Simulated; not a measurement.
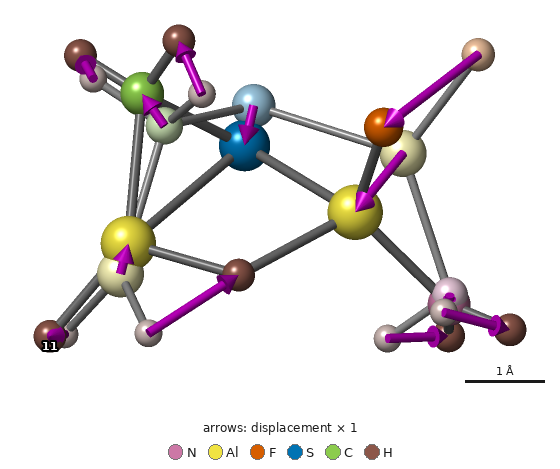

This is a relaxation of CH6Al2FNS. The starting structure is drawn faded, the final one solid; purple arrows show the displacements, at their true length. The two geometries are superimposed by the best rigid fit.

A ball-and-stick model, seen face on.

The run was meant to prepare an end point of a later path (inversion) calculation, from a guessed geometry; whether the relaxed structure still is that end point isn't judged here.

Level of theory: RKS PBE0-D4/6-31G. (no spin polarisation; force threshold 0.015 eV/Å; at most 40 steps)

> What did the optimiser do to the structure, and how much energy did it gain?

The F atom moves most after the best rigid fit: 1.88 Å. By element the largest moves are F 1.88 Å, H 1.46 Å, Al 1.15 Å, S 0.53 Å, C 0.51 Å, N 0.14 Å. Near-neighbour distances that change, for instance: Al–H 4.435 → 1.886 Å, Al–Al 3.971 → 2.929 Å, Al–S 3.217 → 2.544 Å, Al–N 1.913 → 1.780 Å. New bonds form: Al–H (4.44 → 1.89 Å). Among the angles between lasting bonds that change: S–C–Al 113.4° → 81.2°, Al–N–H 103.5° → 124.3°, C–Al–H 120.3° → 138.8°. Over 25 accepted moves (26 points after the start) the energy falls by 168.2 kJ/mol. Largest force component: 2.9 eV/Å at the start, 0.014 eV/Å at the end. The line search rejected the trial step at point 20 of the run, counted from 0.

The PBE0-D4/6-31G relaxation behind this (12 atoms in its input) took 68 s of wall time on one thread of AMD EPYC 9R45 (Zen 5), with a peak memory of 0.25 GiB. The command was `dft run input.yaml --threads 1 --pin off --max-ram 2048MiB --backend cpu --events-out ev --progress --plain --runs-dir out`. The host was shared, so the time is rough. The program was a development build.
